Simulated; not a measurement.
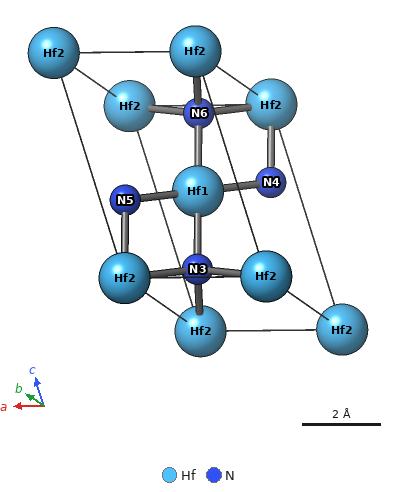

**Figure 1.** The input geometry (ball-and-stick view of the cell of the calculation, seen at an oblique angle; atoms are numbered from 1 in the order of the input). Near neighbours in the crystal (not all of them lie inside the picture): Hf has 8 N at 2.25 Å; N has 4 Hf at 2.25 Å.

# Run report: HfN₂, single-point calculation

System: HfN₂ (6 atoms in the cell).
Method: DFT PBE, scalar-relativistic, plane waves, PAW, no spin polarisation.

The structure was made by swapping elements on the sites of another compound; it need not be a known phase. It belongs to a series of runs on one base structure; here: fluorite type (Fm-3m, No. 225); cell x2. Figures and captions count atoms from 1; the log counts them from 0 in places.

### The program's output
```
Engine: dft, x86_64-unknown-linux-gnu
Pseudopotentials: kind: paw
Pseudopotential: Hf, paw, valence charge 26, recommended cutoff 420 eV (normal), Hf.paw
Pseudopotential: N, paw, valence charge 5, recommended cutoff 420 eV (normal), N.paw
Functional definition: PBE
  parameter kappa = 0.804
  parameter beta = 0.06672455060314922
  exchange = pbe_x(kappa = kappa, mu = beta*pi^2/3)
  correlation = pbe_c(beta = beta)
Crystal: 6 atoms, lattice volume = 70.047 Å³
Basis set: ecut = 420 eV, 1401 PW (Γ), exchange–correlation on 50×50×90 points (8 copies of the dense FFT grid, shifted against one another)
Bands: 44, of which v1, the nominal top of the filled ones, is band 36 counted from 1 (35 counted from 0)
Symmetry: 24 space group operations
Space group: Fm-3m (ITA 225), of the structure as read, at distance tolerance 4.1e-5 Å
k-points: 65 of 512
Non-local potential: Hf, projectors of the file, l = 0: 3, l = 1: 2, l = 2: 2, l = 3: 3
Non-local potential: N, projectors of the file, l = 0: 2, l = 1: 2, l = 2: 1
PAW form: soft (Blöchl's): semilocal exchange-correlation on the pseudo side does not see the compensation charge
PAW one-centre angular grid: Hf, 590 points (default); XC on 64 Gauss nodes
PAW one-centre angular grid: N, 110 points (default); XC on 64 Gauss nodes
Initial density: superposition of atomic densities (neutral atoms: chi_scale 0, normalization atom), corrected by the library's trained network
Initial wavefunctions: pseudopotential atomic-orbital guess
Functional: x = pbe(κ = 0.804, μ = 0.2195149727645171), c = pbe(β = 0.06672455060314922)
SCF iter   1: F=—  HF=-32980.227435 eV  |F-HF|=—  |Δ(HF+E_count)|=         —  Δρ=2.25e-3  dr2=2.26e-3  ethr=1.77e-3  ⟨swp⟩=4.4  Hψ=8643  notcnv=0  defer=121
preconditioner: auto → LDOS  [metal: Δε(μ)=0.011 eV  Ē_g=16.288 eV  σ=0.100 eV  W_gap=0.06  n_scr=28 (ndim 8)  ℏωp=36.6 eV  f_vac=0.038  D(μ)=5.44/eV (n_scr^D=60)  β→1.0]
SCF iter   2: F=—  HF=-32980.229281 eV  |F-HF|=—  |Δ(HF+E_count)|=   1.85e-3  Δρ=5.64e-4  dr2=1.76e-4  ethr=3.14e-6  ⟨swp⟩=2.1  Hψ=5629  notcnv=0  defer=127
SCF iter   3: F=—  HF=-32980.229303 eV  |F-HF|=—  |Δ(HF+E_count)|=   2.27e-5  Δρ=1.78e-4  dr2=1.47e-5  ethr=2.44e-7  ⟨swp⟩=2.0  Hψ=5083  notcnv=0  defer=127
SCF iter   4: F=—  HF=-32980.229306 eV  |F-HF|=—  |Δ(HF+E_count)|=   2.99e-6  Δρ=6.97e-5  dr2=3.44e-6  ethr=2.04e-8  ⟨swp⟩=2.1  Hψ=5086  notcnv=0  defer=127
SCF iter   5: F=—  HF=-32980.229303 eV  |F-HF|=—  |Δ(HF+E_count)|=   3.16e-6  Δρ=3.75e-5  dr2=9.36e-7  ethr=4.77e-9  ⟨swp⟩=2.1  Hψ=4891  notcnv=0  defer=127
SCF iter   6: F=—  HF=-32980.229302 eV  |F-HF|=—  |Δ(HF+E_count)|=   9.44e-7  Δρ=9.86e-6  dr2=6.54e-8  ethr=1.39e-10  ⟨swp⟩=8.1  Hψ=12860  notcnv=0
SCF iter   7: F=-32980.229302 eV  HF=-32980.229302 eV  |F-HF|=2.32e-9  |Δ(HF+E_count)|=   6.36e-8  Δρ=1.34e-6  dr2=1.06e-9  ethr=9.09e-11  ⟨swp⟩=4.0  Hψ=9521  notcnv=0
SCF 1 converged in 7 iterations: F = -32980.229302 eV  dr2 = 1.06e-9
  greatest PAW one-centre occupation: 0.999 electrons in one spin orbital (limit 2), on the Hf atom at site 1 (counted from 0), in its partial waves of l = 0
SCF converged after 7 iterations
Free energy (F): -32980.229302 eV
Harris-Foulkes:  -32980.229302 eV  (|F-HF|=2.32e-9)
Internal energy: -32980.202138 eV  (E = F + TS)
E sigma→0 (E₀):  -32980.215720 eV
Entropy (-TS):   -0.027164 eV (-4.527 meV/atom)
Fermi energy:    15.046857 eV
--- Per-component energies (eV) ---
  E_band       = 29.867503
  E_kinetic    = 1352.160895
  E_local      = -11632.176130  (includes V_loc(G=0)·N_el)
  E_nonlocal   = -2301.066878
  E_hartree    = 5334.599646
  E_xc         = -836.758885
  E_vxc        = -833.000601  (∫ρ·V_xc dr)
  E_paw        = -14360.986119  (= ΣΔE_a)
  E_vpaw       = 2774.754540  (= ΣTr[D̂ρ^β])
  E_aug_tail   = 0.000361  (compensation charges beyond the density's cutoff)
  E_ewald      = -10535.975027
  E_smearing   = -0.027164  (= −TS)
  E_closure    = -0.000000  (closes the sum)
  Σ components = -32980.229302   (vs F -32980.229302, Δ=0.00e0)
--- Forces (eV/Å), atoms counted from 1 ---
  atom   1  Hf     0.00000000    -0.00000000    -0.00000000
  atom   2  Hf     0.00000000    -0.00000000    -0.00000000
  atom   3  N      0.00837899     0.00837899    -0.00837899
  atom   4  N      0.00837899     0.00837899    -0.00837899
  atom   5  N     -0.00837899    -0.00837899     0.00837899
  atom   6  N     -0.00837899    -0.00837899     0.00837899
  max |Σ_I F_I| component: 2.78e-17 eV/Å
--- Stress (GPa, compression-positive) ---
        0.007087      -0.041207       0.041207
       -0.041207       0.007087       0.041207
        0.041207       0.041207       0.007087
  P = ⅓ Tr σ = 0.0071 GPa (0.071 kbar)
--- Band table (eV; the first three rows and the last of 65) ---
  k-point 0: bands = ["-45.8146", "-45.8046", "-14.7316", "-14.4599", "-14.4599", "-14.4183", "-14.4183", "-14.4175", "-0.2772", "1.4042", "2.5520", "3.3164", "4.2458", "4.2458", "4.2458", "4.2533", "4.2533", "4.2713", "4.2820", "4.2820", "4.2998", "4.2999", "4.2999", "4.3007", "4.4212", "5.2118", "10.3879", "10.3879", "10.3890", "11.4489", "11.4489", "13.0716", "13.4543", "14.2640", "14.2640", "15.8104", "15.8104", "15.8117", "18.6431", "18.6431", "19.4330", "19.4330", "22.4688", "22.6681"]
  k-point 1: bands = ["-45.8142", "-45.8050", "-14.7201", "-14.4583", "-14.4583", "-14.4300", "-14.4198", "-14.4198", "-0.2181", "1.3388", "2.5763", "3.2922", "4.2465", "4.2465", "4.2467", "4.2538", "4.2538", "4.2727", "4.2817", "4.2817", "4.2986", "4.2986", "4.2999", "4.3007", "4.4248", "5.1419", "10.4291", "10.4291", "10.5441", "11.4146", "11.4146", "13.1784", "13.3764", "14.2739", "14.2739", "15.6773", "15.6773", "15.6920", "18.7827", "18.7827", "19.4871", "19.4871", "22.3088", "22.8074"]
  k-point 2: bands = ["-45.8131", "-45.8061", "-14.6874", "-14.4654", "-14.4538", "-14.4538", "-14.4244", "-14.4244", "-0.0476", "1.1488", "2.6539", "3.2185", "4.2484", "4.2484", "4.2494", "4.2547", "4.2547", "4.2734", "4.2815", "4.2815", "4.2951", "4.2951", "4.3000", "4.3006", "4.4457", "4.9705", "10.5464", "10.5464", "10.9613", "11.3101", "11.3101", "13.1256", "13.4829", "14.3235", "14.3235", "15.3627", "15.3627", "15.3704", "19.1042", "19.1042", "19.6084", "19.6084", "22.1087", "23.0995"]
  k-point 64: bands = ["-45.8030", "-45.8016", "-14.6901", "-14.6784", "-14.5928", "-14.5465", "-14.5005", "-14.4820", "1.8272", "2.1742", "2.3339", "2.4197", "4.2594", "4.2604", "4.2641", "4.2645", "4.2678", "4.2705", "4.2747", "4.2799", "4.2833", "4.2871", "4.2931", "4.2953", "4.3562", "4.3666", "9.7401", "10.7974", "11.3117", "11.7045", "12.3397", "12.4503", "13.7614", "13.7860", "14.8429", "14.9168", "15.0368", "16.2161", "19.4614", "19.7149", "19.9053", "20.3402", "22.5010", "22.5643"]
```

This output came from the following input.

### The input
```yaml
crystal:
  lattice:
    - [0.0, -2.5968236889, -2.5968236889]
    - [-2.5968236889, 0.0, -2.5968236889]
    - [2.5968236889, 2.5968236889, -5.1936473778]
  atoms:
    - { symbol: Hf, position: [0.5, 0.5, 0.5] }
    - { symbol: Hf, position: [1.0, 0.0, 0.0] }
    - { symbol: "N", position: [0.625, 0.625, 0.125] }
    - { symbol: "N", position: [0.125, 0.125, 0.625] }
    - { symbol: "N", position: [0.875, 0.875, 0.375] }
    - { symbol: "N", position: [0.375, 0.375, 0.875] }
basis:
  ecutwfc: 420
kpoints:
  mp_grid: { grid: [8, 8, 8] }
hamiltonian:
  xc: pbe
scf:
  occupations: { method: gaussian, width: 0.1 }
output:
  forces: true
  stress: true
  eigenvalues: true
```

Launched with:
```bash
dft run input.yaml --threads 1 --pin off --max-ram 2560MiB --backend cpu --events-out ev --progress --plain --runs-dir out
```

### Results in brief

| quantity | value |
| --- | --- |
| outcome | converged |
| space group (tolerance 0.01 Å) | Fm-3m (225) |
| electrons treated | 72 |
| free energy | −32980.2293 eV |
| Fermi energy | 15.047 eV |
| gap on the k-point mesh | none (metallic) |
| pressure | 0.01 GPa |
| largest force (length of the vector) | 0.015 eV/Å |
| hardware | 1 thread of AMD EPYC (Zen 3), 192 GiB of memory available, shared host |
| wall time | 15 s |
| peak memory | 0.48 GiB |

### Remarks

Spin–orbit coupling is left out, which matters for Hf.
